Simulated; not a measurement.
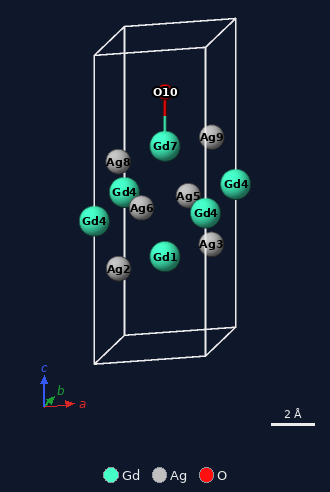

The input geometry (ball-and-stick view of the cell of the calculation, with the vacuum cut short, seen slightly off an axis; atoms are numbered from 1 in the order of the input). An atom can appear more than once, as a periodic image.

## Gd3Ag6O: geometry relaxation (part 1 of 4)

System: Gd3Ag6O (slab, 10 atoms in the cell).
Method: DFT PBE+U, scalar-relativistic, plane waves, PAW, Ueff = 6 eV on Gd f, spin-polarised.

The input holds or restrains some coordinates. Forces given for the steps count only the free coordinates. It belongs to a series of runs on one base structure; here: O put at a top Gd site. Figures and captions count atoms from 1; the log counts them from 0 in places.

**Log**
```
Gd: projections on atomic orbitals take those of the free atom [Kr 4d10] 4f7 5s2 5p6 5d1 6s2, of charge +0.00 (hamiltonian.pseudopotentials.projection_atoms); the dataset's partial waves leave at most 2.5e-4 of an orbital's norm unspanned inside its sphere
Ag: projections on atomic orbitals take those of the free atom [Ar 3d10] 4s2 4p6 4d10 5s1, of charge +0.00 (hamiltonian.pseudopotentials.projection_atoms); the dataset's partial waves leave at most 1.2e-5 of an orbital's norm unspanned inside its sphere
O: projections on atomic orbitals take those of the free atom [He] 2s2 2p4, of charge +0.00 (hamiltonian.pseudopotentials.projection_atoms); the dataset's partial waves leave at most 1.9e-8 of an orbital's norm unspanned inside its sphere
Engine: dft, aarch64-unknown-linux-gnu
Pseudopotentials: kind: paw
Pseudopotential: Gd, paw, valence charge 18, recommended cutoff 420 eV (normal), Gd.paw
Pseudopotential: Ag, paw, valence charge 19, recommended cutoff 420 eV (normal), Ag.paw
Pseudopotential: O, paw, valence charge 6, recommended cutoff 420 eV (normal), O.paw
Functional definition: PBE
  parameter kappa = 0.804
  parameter beta = 0.06672455060314922
  exchange = pbe_x(kappa = kappa, mu = beta*pi^2/3)
  correlation = pbe_c(beta = beta)
Crystal: 10 atoms, lattice volume = 611.254 Å³
Basis set: ecut = 420 eV, 11903 PW (Γ), exchange–correlation on 80×80×360 points (8 copies of the dense FFT grid, shifted against one another)
Bands: 120, of which v1, the nominal top of the filled ones, is band 87 counted from 1 (86 counted from 0)
Symmetry: 4 space group operations
k-points: 13 of 36
Non-local potential: Gd, projectors of the file, l = 0: 3, l = 1: 2, l = 2: 2, l = 3: 3
Non-local potential: Ag, projectors of the file, l = 0: 3, l = 1: 2, l = 2: 2, l = 3: 1
Non-local potential: O, projectors of the file, l = 0: 2, l = 1: 2, l = 2: 1
PAW form: soft (Blöchl's): semilocal exchange-correlation on the pseudo side does not see the compensation charge
PAW one-centre angular grid: Gd, 590 points (default); XC on 64 Gauss nodes
PAW one-centre angular grid: Ag, 590 points (default); XC on 64 Gauss nodes
PAW one-centre angular grid: O, 110 points (default); XC on 64 Gauss nodes
Initial density: superposition of atomic densities (neutral atoms: chi_scale 0, normalization atom)
Starting moments: Σ|m| = 25.63 μB on 4 of 10 sites
Initial wavefunctions: pseudopotential atomic-orbital guess
Functional: x = pbe(κ = 0.804, μ = 0.2195149727645171), c = pbe(β = 0.06672455060314922)
SCF iter   1: F=—  HF=-74102.438443 eV  |F-HF|=—  |Δ(HF+E_count)|=         —  Δρ=1.19e-1 (↑8.97e-2 ↓1.19e-1)  dr2=5.13e1  dr2_m=5.69e1  M=23.109 μB ∫|m|=23.992 μB  β_m=0.30  ethr=3.10e-3  p=0.000 e·Å  D=1.16e-8 V/Å  ΔV_dip=-0.00 eV  dr2_dipole=1.34e1  V_vac-E_F(+/−)=5.42/5.42 eV  ⟨swp⟩=7.7  Hψ=12754  notcnv=0  defer=6
efield: sawtooth ramp at fractional position 0.9929 (placed from the atoms, in the widest stretch of the axis that holds none; the zero of the levels goes with the place), width 0.0400; the density the first Hamiltonian is built on has a dipole p = 0.000 e·Å; the dipole correction subtracts the counter field D = 1.16e-8 V/Å, which shifts the + side's vacuum level by -0.00 eV against the − side's; the planar-averaged density in the ramp window peaks in size at 2.8e-7 e/Å³
preconditioner: auto → none  [metal: Δε(μ)=0.052 eV  Ē_g=10.328 eV  σ=0.100 eV  W_gap=0.27  n_scr=94 (ndim 8)  ℏωp=16.5 eV  f_vac=0.594  D(μ)=4.37/eV (n_scr^D=8)  sad-step TF]
SCF iter   2: F=—  HF=-74100.771883 eV  |F-HF|=—  |Δ(HF+E_count)|=    1.67e0  Δρ=8.05e-2 (↑6.69e-2 ↓8.05e-2)  dr2=2.09e1  dr2_m=2.97e1  M=22.922 μB ∫|m|=23.558 μB  β_m=0.30  ethr=3.10e-3  p=-0.000 e·Å  D=-2.26e-6 V/Å  ΔV_dip=0.00 eV  dr2_dipole=1.00e1  V_vac-E_F(+/−)=5.58/5.58 eV  ⟨swp⟩=3.0  Hψ=5792  notcnv=0  defer=387  κ⁻¹=1.0e0(r=1)
SCF iter   3: F=—  HF=-74185.980010 eV  |F-HF|=—  |Δ(HF+E_count)|=    8.52e1  Δρ=2.43e-1 (↑1.14e-1 ↓2.43e-1)  dr2=4.26e3  dr2_m=6.23e1  M=15.527 μB ∫|m|=16.517 μB  β_m=0.30  ethr=3.10e-3  p=-2.086 e·Å  D=-6.18e-1 V/Å  ΔV_dip=15.03 eV  dr2_dipole=1.68e3  V_vac-E_F(+/−)=14.98/-0.05 eV  ⟨swp⟩=7.6  Hψ=7725  notcnv=0  defer=392  κ⁻¹=1.6e-3(r=2)
SCF iter   4: F=—  HF=-74109.010153 eV  |F-HF|=—  |Δ(HF+E_count)|=    7.70e1  Δρ=9.51e-2 (↑9.51e-2 ↓8.90e-2)  dr2=3.24e2  dr2_m=2.95e1  M=23.101 μB ∫|m|=23.254 μB  β_m=0.30  ethr=3.10e-3  p=-0.698 e·Å  D=-2.07e-1 V/Å  ΔV_dip=5.03 eV  dr2_dipole=1.05e2  V_vac-E_F(+/−)=8.29/3.26 eV  ⟨swp⟩=5.1  Hψ=7163  notcnv=0  defer=400  κ⁻¹=6.0e-4(r=3)
SCF iter   5: F=—  HF=-74101.877930 eV  |F-HF|=—  |Δ(HF+E_count)|=    7.13e0  Δρ=5.69e-2 (↑4.99e-2 ↓5.69e-2)  dr2=4.70e0  dr2_m=1.58e1  M=22.690 μB ∫|m|=22.922 μB  β_m=0.30  ethr=3.10e-3  p=-0.434 e·Å  D=-1.29e-1 V/Å  ΔV_dip=3.13 eV  dr2_dipole=8.23e-1  V_vac-E_F(+/−)=7.09/3.96 eV  ⟨swp⟩=3.3  Hψ=5811  notcnv=1  defer=398  κ⁻¹=1.7e-4(r=4)
SCF iter   6: F=—  HF=-74102.736054 eV  |F-HF|=—  |Δ(HF+E_count)|=   8.58e-1  Δρ=4.10e-2 (↑3.53e-2 ↓4.10e-2)  dr2=7.06e0  dr2_m=7.99e0  M=22.457 μB ∫|m|=22.686 μB  β_m=0.30  ethr=2.70e-3  p=-0.404 e·Å  D=-1.20e-1 V/Å  ΔV_dip=2.91 eV  dr2_dipole=3.75e0  V_vac-E_F(+/−)=7.47/4.56 eV  ⟨swp⟩=3.0  Hψ=4251  notcnv=0  defer=383  κ⁻¹=4.0e-5(r=5)
SCF iter   7: F=—  HF=-74103.126204 eV  |F-HF|=—  |Δ(HF+E_count)|=   3.90e-1  Δρ=3.29e-2 (↑2.44e-2 ↓3.29e-2)  dr2=2.45e0  dr2_m=4.38e0  M=23.341 μB ∫|m|=23.551 μB  β_m=1.00  ethr=2.70e-3  p=-0.572 e·Å  D=-1.69e-1 V/Å  ΔV_dip=4.12 eV  dr2_dipole=2.85e-1  V_vac-E_F(+/−)=7.98/3.86 eV  ⟨swp⟩=3.2  Hψ=4216  notcnv=0  defer=383  κ⁻¹=1.6e-5(r=6)
SCF iter   8: F=—  HF=-74103.254326 eV  |F-HF|=—  |Δ(HF+E_count)|=   1.28e-1  Δρ=1.87e-2 (↑3.41e-3 ↓1.87e-2)  dr2=8.78e0  dr2_m=3.95e-1  M=23.721 μB ∫|m|=23.973 μB  β_m=0.30  ethr=1.41e-3  p=-0.594 e·Å  D=-1.76e-1 V/Å  ΔV_dip=4.28 eV  dr2_dipole=2.72e0  V_vac-E_F(+/−)=7.94/3.66 eV  ⟨swp⟩=3.2  Hψ=5886  notcnv=0  defer=380  κ⁻¹=3.0e-6(r=7)
SCF iter   9: F=—  HF=-74103.886651 eV  |F-HF|=—  |Δ(HF+E_count)|=   6.32e-1  Δρ=1.93e-2 (↑4.84e-3 ↓1.93e-2)  dr2=1.22e1  dr2_m=3.49e-1  M=23.843 μB ∫|m|=24.090 μB  β_m=1.20  ethr=1.41e-3  p=-0.609 e·Å  D=-1.80e-1 V/Å  ΔV_dip=4.39 eV  dr2_dipole=4.16e0  V_vac-E_F(+/−)=7.98/3.59 eV  ⟨swp⟩=2.0  Hψ=3418  notcnv=0  defer=397
Mixer restart at iter 9: flushing history
spin-set hold released at iteration 9 (site moments contracting): the magnetisation degrees of freedom join the quasi-Newton model from the next iteration; the mixer history was flushed
SCF iter  10: F=—  HF=-74133.593216 eV  |F-HF|=—  |Δ(HF+E_count)|=    2.97e1  Δρ=5.35e-2 (↑2.73e-2 ↓5.35e-2)  dr2=5.50e2  dr2_m=3.06e0  M=22.481 μB ∫|m|=23.070 μB  β_m=1.20  ethr=1.41e-3  p=0.982 e·Å  D=2.91e-1 V/Å  ΔV_dip=-7.08 eV  dr2_dipole=2.50e2  V_vac-E_F(+/−)=1.05/8.12 eV  ⟨swp⟩=6.7  Hψ=11546  notcnv=0  defer=387  κ⁻¹=1.0e0(r=1)
SCF iter  11: F=—  HF=-74107.402709 eV  |F-HF|=—  |Δ(HF+E_count)|=    2.62e1  Δρ=4.23e-2 (↑9.04e-3 ↓4.23e-2)  dr2=3.82e1  dr2_m=2.16e0  M=21.957 μB ∫|m|=22.366 μB  β_m=1.20  ethr=1.41e-3  p=-0.386 e·Å  D=-1.14e-1 V/Å  ΔV_dip=2.78 eV  dr2_dipole=4.32e-1  V_vac-E_F(+/−)=6.17/3.39 eV  ⟨swp⟩=5.1  Hψ=6988  notcnv=0  defer=411  κ⁻¹=2.2e-2(r=2)
SCF iter  12: F=—  HF=-74104.333200 eV  |F-HF|=—  |Δ(HF+E_count)|=    3.07e0  Δρ=2.79e-2 (↑4.21e-3 ↓2.79e-2)  dr2=2.09e1  dr2_m=9.80e-1  M=21.914 μB ∫|m|=22.279 μB  β_m=1.20  ethr=1.41e-3  p=-0.382 e·Å  D=-1.13e-1 V/Å  ΔV_dip=2.75 eV  dr2_dipole=8.09e0  V_vac-E_F(+/−)=7.10/4.35 eV  ⟨swp⟩=3.8  Hψ=5859  notcnv=0  defer=425  κ⁻¹=1.0e-3(r=3)
SCF iter  13: F=—  HF=-74103.762832 eV  |F-HF|=—  |Δ(HF+E_count)|=   5.70e-1  Δρ=1.90e-2 (↑2.69e-3 ↓1.90e-2)  dr2=1.02e1  dr2_m=4.68e-1  M=22.222 μB ∫|m|=22.536 μB  β_m=1.20  ethr=1.41e-3  p=-0.474 e·Å  D=-1.40e-1 V/Å  ΔV_dip=3.41 eV  dr2_dipole=3.59e0  V_vac-E_F(+/−)=7.44/4.02 eV  ⟨swp⟩=2.6  Hψ=4017  notcnv=0  defer=392  κ⁻¹=3.1e-5(r=4)
SCF iter  14: F=—  HF=-74104.175860 eV  |F-HF|=—  |Δ(HF+E_count)|=   4.13e-1  Δρ=2.29e-2 (↑3.46e-3 ↓2.29e-2)  dr2=1.75e1  dr2_m=5.91e-1  M=23.915 μB ∫|m|=24.153 μB  β_m=1.20  ethr=1.41e-3  p=-0.635 e·Å  D=-1.88e-1 V/Å  ΔV_dip=4.58 eV  dr2_dipole=6.60e0  V_vac-E_F(+/−)=8.07/3.50 eV  ⟨swp⟩=3.4  Hψ=4130  notcnv=0  defer=381  κ⁻¹=3.0e-5(r=5)
SCF iter  15: F=—  HF=-74103.755390 eV  |F-HF|=—  |Δ(HF+E_count)|=   4.20e-1  Δρ=1.22e-2 (↑1.21e-3 ↓1.22e-2)  dr2=2.92e0  dr2_m=2.18e-1  M=23.449 μB ∫|m|=23.696 μB  β_m=1.20  ethr=1.41e-3  p=-0.561 e·Å  D=-1.66e-1 V/Å  ΔV_dip=4.04 eV  dr2_dipole=9.65e-1  V_vac-E_F(+/−)=7.71/3.67 eV  ⟨swp⟩=1.8  Hψ=3903  notcnv=0  defer=372  κ⁻¹=2.2e-5(r=6)
SCF iter  16: F=—  HF=-74103.740363 eV  |F-HF|=—  |Δ(HF+E_count)|=   1.50e-2  Δρ=7.72e-3 (↑9.57e-4 ↓7.72e-3)  dr2=7.70e-1  dr2_m=8.25e-2  M=23.271 μB ∫|m|=23.521 μB  β_m=1.20  ethr=1.41e-3  p=-0.545 e·Å  D=-1.61e-1 V/Å  ΔV_dip=3.93 eV  dr2_dipole=2.25e-1  V_vac-E_F(+/−)=7.63/3.71 eV  ⟨swp⟩=1.0  Hψ=2901  notcnv=0  defer=372  κ⁻¹=5.9e-6(r=7)
SCF iter  17: F=—  HF=-74103.740887 eV  |F-HF|=—  |Δ(HF+E_count)|=   5.23e-4  Δρ=7.88e-3 (↑9.69e-4 ↓7.88e-3)  dr2=8.45e-1  dr2_m=8.66e-2  M=23.280 μB ∫|m|=23.530 μB  β_m=1.20  ethr=4.42e-4  p=-0.545 e·Å  D=-1.61e-1 V/Å  ΔV_dip=3.93 eV  dr2_dipole=2.52e-1  V_vac-E_F(+/−)=7.63/3.70 eV  ⟨swp⟩=1.0  Hψ=3058  notcnv=0  defer=372  κ⁻¹=6.1e-9(r=8)
SCF iter  18: F=—  HF=-74103.758686 eV  |F-HF|=—  |Δ(HF+E_count)|=   1.78e-2  Δρ=8.35e-3 (↑1.03e-3 ↓8.35e-3)  dr2=1.49e0  dr2_m=8.48e-2  M=23.351 μB ∫|m|=23.612 μB  β_m=1.20  ethr=4.42e-4  p=-0.539 e·Å  D=-1.59e-1 V/Å  ΔV_dip=3.88 eV  dr2_dipole=4.73e-1  V_vac-E_F(+/−)=7.55/3.67 eV  ⟨swp⟩=2.3  Hψ=2881  notcnv=0  defer=373  κ⁻¹=1.3e-8(r=8)
SCF iter  19: F=—  HF=-74103.761586 eV  |F-HF|=—  |Δ(HF+E_count)|=   2.90e-3  Δρ=7.58e-3 (↑1.48e-3 ↓7.58e-3)  dr2=1.08e0  dr2_m=1.05e-1  M=22.836 μB ∫|m|=23.135 μB  β_m=1.20  ethr=4.42e-4  p=-0.493 e·Å  D=-1.46e-1 V/Å  ΔV_dip=3.55 eV  dr2_dipole=3.94e-1  V_vac-E_F(+/−)=7.29/3.74 eV  ⟨swp⟩=2.8  Hψ=4271  notcnv=0  defer=373  κ⁻¹=5.0e-8(r=8)
SCF iter  20: F=—  HF=-74103.759834 eV  |F-HF|=—  |Δ(HF+E_count)|=   1.75e-3  Δρ=4.62e-3 (↑4.41e-4 ↓4.62e-3)  dr2=5.54e-1  dr2_m=3.12e-2  M=22.927 μB ∫|m|=23.214 μB  β_m=1.20  ethr=4.42e-4  p=-0.515 e·Å  D=-1.52e-1 V/Å  ΔV_dip=3.71 eV  dr2_dipole=2.04e-1  V_vac-E_F(+/−)=7.44/3.73 eV  ⟨swp⟩=1.8  Hψ=3443  notcnv=0  defer=372  κ⁻¹=5.5e-8(r=8)
SCF iter  21: F=—  HF=-74103.752764 eV  |F-HF|=—  |Δ(HF+E_count)|=   7.07e-3  Δρ=1.14e-3 (↑3.27e-4 ↓1.14e-3)  dr2=3.01e-2  dr2_m=1.36e-3  M=23.144 μB ∫|m|=23.423 μB  β_m=1.20  ethr=3.18e-4  p=-0.529 e·Å  D=-1.57e-1 V/Å  ΔV_dip=3.81 eV  dr2_dipole=7.92e-3  V_vac-E_F(+/−)=7.49/3.68 eV  ⟨swp⟩=1.1  Hψ=2974  notcnv=0  defer=370  κ⁻¹=4.8e-8(r=8)
SCF iter  22: F=—  HF=-74103.752325 eV  |F-HF|=—  |Δ(HF+E_count)|=   4.39e-4  Δρ=5.00e-4 (↑2.64e-4 ↓5.00e-4)  dr2=7.35e-3  dr2_m=1.80e-4  M=23.123 μB ∫|m|=23.403 μB  β_m=1.20  ethr=1.73e-5  p=-0.530 e·Å  D=-1.57e-1 V/Å  ΔV_dip=3.82 eV  dr2_dipole=1.95e-3  V_vac-E_F(+/−)=7.50/3.67 eV  ⟨swp⟩=1.6  Hψ=3399  notcnv=0  defer=370  κ⁻¹=2.3e-7(r=8)
SCF iter  23: F=—  HF=-74103.752699 eV  |F-HF|=—  |Δ(HF+E_count)|=   3.74e-4  Δρ=1.69e-4 (↑1.67e-4 ↓1.69e-4)  dr2=8.15e-4  dr2_m=3.25e-5  M=23.110 μB ∫|m|=23.390 μB  β_m=1.20  ethr=4.22e-6  p=-0.530 e·Å  D=-1.57e-1 V/Å  ΔV_dip=3.82 eV  dr2_dipole=6.23e-6  V_vac-E_F(+/−)=7.50/3.68 eV  ⟨swp⟩=1.8  Hψ=2904  notcnv=0  defer=370  κ⁻¹=4.7e-7(r=8)
SCF iter  24: F=—  HF=-74103.752778 eV  |F-HF|=—  |Δ(HF+E_count)|=   7.93e-5  Δρ=1.61e-4 (↑7.20e-5 ↓1.61e-4)  dr2=5.42e-4  dr2_m=4.31e-5  M=23.110 μB ∫|m|=23.390 μB  β_m=1.20  ethr=4.68e-7  p=-0.533 e·Å  D=-1.58e-1 V/Å  ΔV_dip=3.84 eV  dr2_dipole=1.82e-4  V_vac-E_F(+/−)=7.52/3.68 eV  ⟨swp⟩=2.0  Hψ=4332  notcnv=0  defer=371  κ⁻¹=8.2e-7(r=8)
SCF iter  25: F=—  HF=-74103.752797 eV  |F-HF|=—  |Δ(HF+E_count)|=   1.86e-5  Δρ=1.36e-4 (↑4.68e-5 ↓1.36e-4)  dr2=6.22e-5  dr2_m=3.10e-5  M=23.106 μB ∫|m|=23.387 μB  β_m=1.20  ethr=3.11e-7  p=-0.533 e·Å  D=-1.58e-1 V/Å  ΔV_dip=3.84 eV  dr2_dipole=4.70e-7  V_vac-E_F(+/−)=7.52/3.68 eV  ⟨swp⟩=1.5  Hψ=2824  notcnv=0  defer=371  κ⁻¹=7.8e-7(r=8)
SCF iter  26: F=-74103.752800 eV  HF=-74103.752808 eV  |F-HF|=7.99e-6  |Δ(HF+E_count)|=   1.14e-5  Δρ=5.44e-5 (↑2.71e-5 ↓5.44e-5)  dr2=2.20e-5  dr2_m=2.65e-6  M=23.105 μB ∫|m|=23.386 μB  ethr=1.29e-8  p=-0.534 e·Å  D=-1.58e-1 V/Å  ΔV_dip=3.85 eV  dr2_dipole=1.15e-6  V_vac-E_F(+/−)=7.52/3.68 eV  ⟨swp⟩=24.2  Hψ=35325  notcnv=0
SCF 1 converged in 26 iterations: F = -74103.752800 eV  dr2 = 2.20e-5
  greatest PAW one-centre occupation: 1.001 electrons in one spin orbital (limit 2), on the Ag atom at site 5 (counted from 0), in its partial waves of l = 0
relax step   1: F+E_penalty+E_count = -74103.75280043 eV  Δ(F+E_penalty+E_count) = +0.000e0 eV  max|allowed force component| = 3.105e0 eV/Å  Δτ_max = 0.0000 Å  (26 SCF iters, dr2 threshold 2.25e-5 eV, accepted)
Initial density: handed on by an earlier stage of this run
Starting moments: Σ|m| = 25.63 μB on 4 of 10 sites; this step starts from the density that it was given
Initial wavefunctions: those handed on with the density
```

Timing: the PBE+U relaxation behind this (10 atoms in its input) took 9.2 min on 8 threads of Arm Neoverse N1, with a peak memory of 3.8 GiB. Launch command: `dft run input.yaml --threads 8 --pin off --max-ram 14336MiB --backend cpu --events-out ev --progress --plain --runs-dir out`. The host was shared, and the program was a development build.
